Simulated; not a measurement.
# Heat capacity of CdO from its phonons

CdO, hexagonal, space group P6₃/mmc (No. 194), with a = 3.253 Å and c = 5.717 Å. The phonons behind the curve were computed with PBEsol by linear response on a 3 × 3 × 2 mesh of wavevectors (a plane-wave cutoff of 420 eV and 15 × 15 × 8 k-points), at the computed lattice constants.

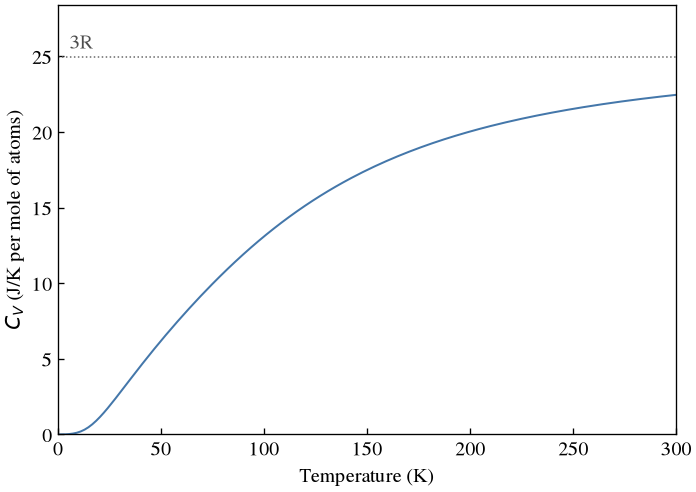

At 300 K the heat capacity is 22.5 J/K per mole of atoms, 90 % of the classical 3R = 24.9. It passes half of the classical value at 95 K. The highest phonon frequency is 443 cm⁻¹, which corresponds to 637 K: far below that temperature the stiffest modes are hardly excited. The calculation is harmonic and at constant volume, so a measured heat capacity at constant pressure lies somewhat higher at high temperature.

The structure was drawn up for calculations; no measured crystal of this kind stands behind it.

The run (DFPT phonons, PBEsol, CdO, 4 atoms, k-mesh 15×15×8, cutoff 420 eV, q-mesh 3×3×2) took 12 min on 4 threads of Arm Neoverse V1, shared host.
